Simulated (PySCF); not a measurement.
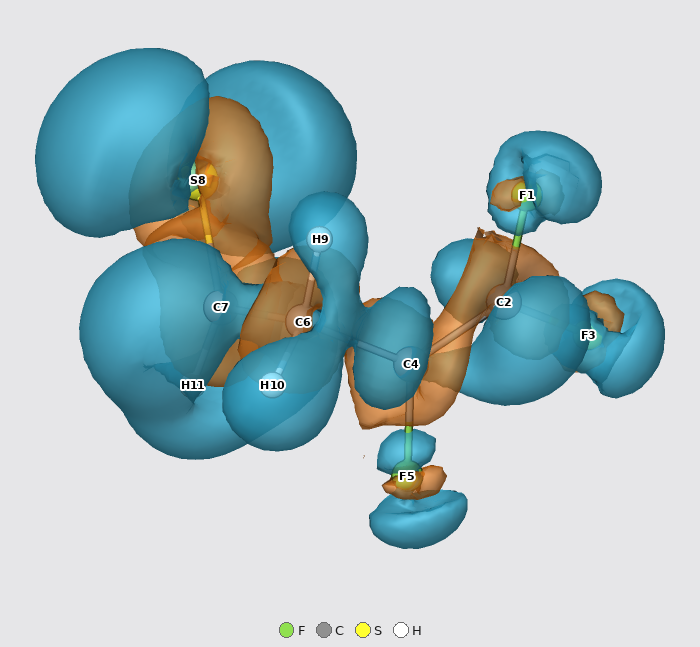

C4H3F3S, charge −1, doublet, SMILES `FC(F)=C(F)C[CH][S-]`. Fukui function f⁻ = ρ(N) − ρ(N−1) at fixed geometry, surfaces at ±0.01 e/Å³ (light blue positive, orange negative).

Method: B3LYP/6-31+G*; geometry: GFN2-xTB; program: PySCF. The highest occupied Kohn–Sham orbital has positive energy, a self-interaction fault of such functionals for anions. No frequency check shows the geometry to be a minimum. GFN2-xTB bond lengths at metals and heavier atoms can be off by up to 0.1 Å and shapes distorted, which carries into these values. GFN2-xTB doesn't know the spin state, so this open-shell geometry is rough.

Cartesian coordinates (Å):

```
F1       1.3421    1.5640    0.7395
C2       1.4380    0.4041    0.0580
F3       2.4093    0.5099   -0.8831
C4       0.6810   -0.6800    0.3090
F5       1.0127   -1.8277   -0.3631
C6      -0.5998   -0.7374    1.0737
C7      -1.6519   -0.7084    0.0148
S8      -2.4400    0.7004   -0.4333
H9      -0.6793    0.1373    1.7189
H10     -0.6364   -1.6561    1.6738
H11     -1.7249   -1.5732   -0.6332
```

> On which atoms does the density change most on removal of an electron?

f⁻ (Hirshfeld-condensed) is largest on S8 (0.42); the vertical detachment energy is 1.11 eV (to the singlet neutral species, which needn't be its lowest state). Condensed values hint at sites of electrophilic attack but needn't mark the atom that reacts. Orbital relaxation makes it negative in places (0.23 e in all).

Cost of the run: 92 s on 1 thread of AMD EPYC (Zen 3), on a shared host, peak memory 0.7 GiB.
